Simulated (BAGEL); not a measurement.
# One shape, several levels: singlet CH5Si+

We compute a comparison of 6 runs (HF/STO-3G, HF/6-31G*, B3LYP/6-31G*, B3LYP/aug-cc-pVDZ, PBE0/aug-cc-pVDZ, RI-MP2/aug-cc-pVDZ) of singlet CH5Si+. 

The results are computed with BAGEL 1.2.2.

2 further runs of the same task are left out: 2 set aside as unsound or not needed.

## (1) The system as given

CH5Si+ has 7 atoms, charge +1, and is taken as a singlet. SMILES of the parent species: `C[SiH2]`. Geometry: relaxed at PBE0-D4/def2-TZVP. That shape belongs to the parent species and isn't relaxed for this state.

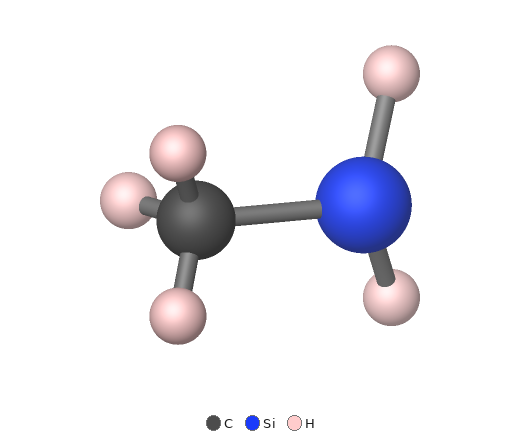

The structure, seen from a chosen angle (carbon dark grey, silicon blue, hydrogen pink).

## (2) The energy at HF/STO-3G (density fitting with qzvpp-jkfit) (run 1)

Contents of calc.json:

```json
{ "bagel": [

{
  "title": "molecule",
  "basis": "sto-3g",
  "df_basis": "qzvpp-jkfit",
  "angstrom": true,
  "geometry": [
    { "atom": "C", "xyz": [      -0.122600,      -0.803200,       0.095200 ] },
    { "atom": "Si", "xyz": [       0.176200,       1.034800,       0.314000 ] },
    { "atom": "H", "xyz": [      -0.204800,      -1.054900,      -0.966600 ] },
    { "atom": "H", "xyz": [       0.699200,      -1.383300,       0.519500 ] },
    { "atom": "H", "xyz": [      -1.047100,      -1.107700,       0.589500 ] },
    { "atom": "H", "xyz": [      -0.951500,       1.846400,      -0.225700 ] },
    { "atom": "H", "xyz": [       1.450600,       1.468000,      -0.326000 ] }
  ]
},

{ "title": "hf", "charge": 1 },

{ "title": "print", "file": "orbitals.molden", "orbitals": true }

]}
```

The run is started by

```bash
BAGEL_NUM_THREADS=1 BAGEL calc.json > calc.out
```

What it wrote:

```text
* using 1 threads per process

  ===============================================================
  ===============================================================

  *** Geometry ***

  { "atom" : "C", "xyz" : [     -0.231680,     -1.517828,      0.179902 ] },
  { "atom" : "Si", "xyz" : [      0.332970,      1.955489,      0.593374 ] },
  { "atom" : "H", "xyz" : [     -0.387016,     -1.993472,     -1.826609 ] },
  { "atom" : "H", "xyz" : [      1.321297,     -2.614058,      0.981713 ] },
  { "atom" : "H", "xyz" : [     -1.978732,     -2.093250,      1.113994 ] },
  { "atom" : "H", "xyz" : [     -1.798074,      3.489190,     -0.426511 ] },
  { "atom" : "H", "xyz" : [      2.741237,      2.774118,     -0.616051 ] },

  Number of auxiliary basis functions:      293

  Since a DF basis is specified, we compute 2- and 3-index integrals:
    o Being stored without compression. Storage requirement is 0.001 GB

  Number of basis functions:       19
  Number of electrons      :       25

    * METHOD: MOLECULE                             0.05

  *** RHF ***

  === Nuclear Repulsion ===
    55.6830771174

      * DIIS with orbital gradients will be used.

  === RHF iteration (sto-3g) ===
      0       -325.62513841          0.01518312           0.00
      1       -325.66209652          0.00272789           0.00
      2       -325.66324684          0.00075901           0.00
      3       -325.66336347          0.00010624           0.00
      4       -325.66336589          0.00003449           0.00
      5       -325.66336614          0.00001130           0.00
      6       -325.66336617          0.00000400           0.00
      7       -325.66336618          0.00000100           0.00
      8       -325.66336618          0.00000024           0.00
      9       -325.66336618          0.00000003           0.00
     10       -325.66336618          0.00000001           0.00
    * SCF iteration converged.

    * Permanent dipole moment:
           (   -0.159976,    -0.871231,    -0.540171) a.u.

    * METHOD: HF                                   0.07

    * METHOD: PRINT                                0.00

  ===============================================================
```

It took 0.28 s on 1 thread of Arm Neoverse V2, shared host.

## (3) The energy at HF/6-31G(d) (density fitting with qzvpp-jkfit, spherical functions) (run 2)

Contents of input.json:

```json
{ "bagel" : [

{
  "title" : "molecule",
  "basis" : "6-31gs.json",
  "df_basis" : "qzvpp-jkfit",
  "angstrom" : true,
  "geometry" : [
    { "atom" : "C", "xyz" : [   -0.122600,   -0.803200,    0.095200 ] },
    { "atom" : "Si", "xyz" : [    0.176200,    1.034800,    0.314000 ] },
    { "atom" : "H", "xyz" : [   -0.204800,   -1.054900,   -0.966600 ] },
    { "atom" : "H", "xyz" : [    0.699200,   -1.383300,    0.519500 ] },
    { "atom" : "H", "xyz" : [   -1.047100,   -1.107700,    0.589500 ] },
    { "atom" : "H", "xyz" : [   -0.951500,    1.846400,   -0.225700 ] },
    { "atom" : "H", "xyz" : [    1.450600,    1.468000,   -0.326000 ] }
  ]
},
{
  "title" : "hf",
  "charge" : 1
},
{
  "title" : "print",
  "file" : "orbitals.molden",
  "orbitals" : true
}

]}
```

The basis set 6-31G* is read from a file made from the Basis Set Exchange's data (not shown).

The run is started by

```bash
BAGEL_NUM_THREADS=1 BAGEL input.json > input.out
```

What it wrote:

```text
* using 1 threads per process

  ===============================================================
  ===============================================================

  *** Geometry ***

  { "atom" : "C", "xyz" : [     -0.231680,     -1.517828,      0.179902 ] },
  { "atom" : "Si", "xyz" : [      0.332970,      1.955489,      0.593374 ] },
  { "atom" : "H", "xyz" : [     -0.387016,     -1.993472,     -1.826609 ] },
  { "atom" : "H", "xyz" : [      1.321297,     -2.614058,      0.981713 ] },
  { "atom" : "H", "xyz" : [     -1.978732,     -2.093250,      1.113994 ] },
  { "atom" : "H", "xyz" : [     -1.798074,      3.489190,     -0.426511 ] },
  { "atom" : "H", "xyz" : [      2.741237,      2.774118,     -0.616051 ] },

  Number of auxiliary basis functions:      293

  Since a DF basis is specified, we compute 2- and 3-index integrals:
    o Being stored without compression. Storage requirement is 0.004 GB

  Number of basis functions:       42
  Number of electrons      :       25

    * METHOD: MOLECULE                             0.06

  *** RHF ***

  === Nuclear Repulsion ===
    55.6830771174

      * DIIS with orbital gradients will be used.

  === RHF iteration (6-31gs.json) ===
      0       -329.28232995          0.01927888           0.01
      1       -329.35457386          0.00711499           0.01
      2       -329.36218720          0.00195030           0.01
      3       -329.36298640          0.00040272           0.01
      4       -329.36303008          0.00014919           0.01
      5       -329.36304102          0.00004836           0.01
      6       -329.36304233          0.00001393           0.01
      7       -329.36304245          0.00000359           0.01
      8       -329.36304245          0.00000075           0.01
      9       -329.36304245          0.00000016           0.01
     10       -329.36304245          0.00000005           0.01
     11       -329.36304245          0.00000001           0.01
    * SCF iteration converged.

    * Permanent dipole moment:
           (   -0.127770,    -0.659552,    -0.566528) a.u.

    * METHOD: HF                                   0.15

    * METHOD: PRINT                                0.00

  ===============================================================
```

Wall time 0.38 s (1 thread of Arm Neoverse V2, shared host).

Runs 3 to 4 aren't shown in full; the table further down has their settings and results.

## (4) The energy at PBE0/aug-cc-pVDZ (density fitting with qzvpp-jkfit) (run 5)

Contents of dft.json:

```json
{ "bagel": [

{
  "title": "molecule",
  "basis": "aug-cc-pvdz.json",
  "df_basis": "qzvpp-jkfit",
  "angstrom": true,
  "geometry": [
    { "atom": "C", "xyz": [   -0.122600,   -0.803200,    0.095200 ] },
    { "atom": "Si", "xyz": [    0.176200,    1.034800,    0.314000 ] },
    { "atom": "H", "xyz": [   -0.204800,   -1.054900,   -0.966600 ] },
    { "atom": "H", "xyz": [    0.699200,   -1.383300,    0.519500 ] },
    { "atom": "H", "xyz": [   -1.047100,   -1.107700,    0.589500 ] },
    { "atom": "H", "xyz": [   -0.951500,    1.846400,   -0.225700 ] },
    { "atom": "H", "xyz": [    1.450600,    1.468000,   -0.326000 ] }
  ]
},
{ "title": "ks", "xc_func": "pbe0", "charge": 1 },
{ "title": "print", "file": "orbitals.molden", "orbitals": true }

]}
```

The basis set aug-cc-pVDZ is read from a file made from the Basis Set Exchange's data (not shown).

The run is started by

```bash
BAGEL_NUM_THREADS=1 BAGEL dft.json > dft.out
```

What it wrote:

```text
* using 1 threads per process

  ===============================================================
  ===============================================================

  *** Geometry ***

  { "atom" : "C", "xyz" : [     -0.231680,     -1.517828,      0.179902 ] },
  { "atom" : "Si", "xyz" : [      0.332970,      1.955489,      0.593374 ] },
  { "atom" : "H", "xyz" : [     -0.387016,     -1.993472,     -1.826609 ] },
  { "atom" : "H", "xyz" : [      1.321297,     -2.614058,      0.981713 ] },
  { "atom" : "H", "xyz" : [     -1.978732,     -2.093250,      1.113994 ] },
  { "atom" : "H", "xyz" : [     -1.798074,      3.489190,     -0.426511 ] },
  { "atom" : "H", "xyz" : [      2.741237,      2.774118,     -0.616051 ] },

  Number of auxiliary basis functions:      293

  Since a DF basis is specified, we compute 2- and 3-index integrals:
    o Being stored without compression. Storage requirement is 0.021 GB

  Number of basis functions:       95
  Number of electrons      :       25

    * METHOD: MOLECULE                             0.09

  *** Kohn-Sham DFT ***

    * Removing 10758 points whose weight is below 1.00e-10
    * Grid points: 93584

  === Nuclear Repulsion ===
    55.6830771174

       - DIIS with orbital gradients will be used.

  === KS iteration (pbe0 / aug-cc-pvdz.json) ===
      0       -318.37158509          0.05932306           0.27
      1       -320.01257483          0.10484838           0.26
      2       -317.12122430          0.09611291           0.26
      3       -325.50285450          0.09327646           0.26
      4       -330.00470733          0.01580688           0.26
      5       -330.06339095          0.00605088           0.26
      6       -330.07267774          0.00286806           0.26
      7       -330.07513052          0.00093806           0.26
      8       -330.07545691          0.00030652           0.26
      9       -330.07549703          0.00004459           0.26
     10       -330.07549778          0.00000683           0.26
     11       -330.07549781          0.00000200           0.26
     12       -330.07549781          0.00000047           0.25
     13       -330.07549781          0.00000011           0.26
     14       -330.07549781          0.00000003           0.26
     15       -330.07549781          0.00000001           0.26
    * SCF iteration converged.

    * Permanent dipole moment:
           (   -0.092197,    -0.481091,    -0.389007) a.u.

    * METHOD: KS                                   4.58

    * METHOD: PRINT                                0.01

  ===============================================================
```

Run time: 5.1 s. Hardware: 1 thread of Arm Neoverse V2, shared host; peak memory 0.4 GiB.

## (5) The energy at RI-MP2/aug-cc-pVDZ (density fitting with qzvpp-jkfit) (run 6)

Contents of mp2.json:

```json
{ "bagel": [

{
  "title": "molecule",
  "basis": "aug-cc-pvdz.json",
  "df_basis": "qzvpp-jkfit",
  "angstrom": true,
  "geometry": [
    { "atom": "C", "xyz": [      -0.122600,      -0.803200,       0.095200 ] },
    { "atom": "Si", "xyz": [       0.176200,       1.034800,       0.314000 ] },
    { "atom": "H", "xyz": [      -0.204800,      -1.054900,      -0.966600 ] },
    { "atom": "H", "xyz": [       0.699200,      -1.383300,       0.519500 ] },
    { "atom": "H", "xyz": [      -1.047100,      -1.107700,       0.589500 ] },
    { "atom": "H", "xyz": [      -0.951500,       1.846400,      -0.225700 ] },
    { "atom": "H", "xyz": [       1.450600,       1.468000,      -0.326000 ] }
  ]
},

{
  "title": "hf",
  "charge": 1
},

{
  "title": "mp2",
  "charge": 1,
  "ncore": 6
}

]}
```

The basis set aug-cc-pVDZ is read from a file made from the Basis Set Exchange's data (not shown).

The run is started by

```bash
BAGEL_NUM_THREADS=1 BAGEL mp2.json > mp2.out
```

What it wrote:

```text
* using 1 threads per process

  ===============================================================
  ===============================================================

  *** Geometry ***

  { "atom" : "C", "xyz" : [     -0.231680,     -1.517828,      0.179902 ] },
  { "atom" : "Si", "xyz" : [      0.332970,      1.955489,      0.593374 ] },
  { "atom" : "H", "xyz" : [     -0.387016,     -1.993472,     -1.826609 ] },
  { "atom" : "H", "xyz" : [      1.321297,     -2.614058,      0.981713 ] },
  { "atom" : "H", "xyz" : [     -1.978732,     -2.093250,      1.113994 ] },
  { "atom" : "H", "xyz" : [     -1.798074,      3.489190,     -0.426511 ] },
  { "atom" : "H", "xyz" : [      2.741237,      2.774118,     -0.616051 ] },

  Number of auxiliary basis functions:      293

  Since a DF basis is specified, we compute 2- and 3-index integrals:
    o Being stored without compression. Storage requirement is 0.021 GB

  Number of basis functions:       95
  Number of electrons      :       25

    * METHOD: MOLECULE                             0.09

  *** RHF ***

  === Nuclear Repulsion ===
    55.6830771174

      * DIIS with orbital gradients will be used.

  === RHF iteration (aug-cc-pvdz.json) ===
      0       -329.19490546          0.02063653           0.02
      1       -329.35145522          0.01059392           0.03
      2       -329.38513768          0.00166126           0.03
      3       -329.38681267          0.00040881           0.03
      4       -329.38691866          0.00012895           0.03
      5       -329.38693521          0.00004984           0.03
      6       -329.38693775          0.00001796           0.03
      7       -329.38693812          0.00000401           0.03
      8       -329.38693813          0.00000120           0.03
      9       -329.38693814          0.00000024           0.03
     10       -329.38693814          0.00000005           0.03
     11       -329.38693814          0.00000002           0.03
     12       -329.38693814          0.00000001           0.03
    * SCF iteration converged.

    * Permanent dipole moment:
           (   -0.114217,    -0.589239,    -0.508663) a.u.

    * METHOD: HF                                   0.42

  *** RHF ***

  === Nuclear Repulsion ===
    55.6830771174

      * DIIS with orbital gradients will be used.

  === RHF iteration (aug-cc-pvdz.json) ===
      0       -329.38693814          0.00000000           0.02
    * SCF iteration converged.

    * Permanent dipole moment:
           (   -0.114217,    -0.589239,    -0.508663) a.u.

  === DF-MP2 calculation ===

    * freezing 6 orbitals
    * 3-index integral transformation done
    * assembly done

      MP2 correlation energy:   -0.2377675218      0.01

      MP2 total energy:       -329.6247056581

    * METHOD: MP2                                  0.08

  ===============================================================
```

It took 0.74 s on 1 thread of Arm Neoverse V2, shared host.

## (6) Overview of the runs

| run | level | frozen core orbitals | energy (Eh) | HOMO energy (eV) | LUMO energy (eV) | HOMO–LUMO gap (eV) | wall time |
| --- | --- | --- | --- | --- | --- | --- | --- |
| 1 | HF/STO-3G (density fitting with qzvpp-jkfit) | – | -325.663366 | -18.08 | -4.68 | 13.40 | 0.28 s |
| 2 | HF/6-31G* (density fitting with qzvpp-jkfit, spherical functions) | – | -329.363042 | -18.96 | -7.00 | 11.95 | 0.38 s |
| 3 | B3LYP/6-31G* (density fitting with qzvpp-jkfit, spherical functions) | – | -330.256017 | -15.64 | -10.67 | 4.97 | 1.8 s |
| 4 | B3LYP/aug-cc-pVDZ (density fitting with qzvpp-jkfit) | – | -330.276048 | -15.66 | -10.66 | 4.99 | 5.1 s |
| 5 | PBE0/aug-cc-pVDZ (density fitting with qzvpp-jkfit) | – | -330.075498 | -15.88 | -10.38 | 5.49 | 5.1 s |
| 6 | RI-MP2/aug-cc-pVDZ (density fitting with qzvpp-jkfit) | 6 | -329.624706 | – | – | – | 0.74 s |

## (7) Outcome

| quantity | value |
| --- | --- |
| run 6: total energy | -329.62471 Eh |
| run 6: correlation energy (6 core orbitals frozen) | -237.8 mEh |

**Reading.** Over runs 1, 2, 3, 4, 5 the HOMO–LUMO gap runs from 4.97 eV (B3LYP/6-31G*) to 13.40 eV (HF/STO-3G). The two ends differ in method and basis. Totals of different functionals can't be ranked against each other. In run 1 the basis is minimal, so the values are rough. All runs together took 13 s, the longest 5.1 s.
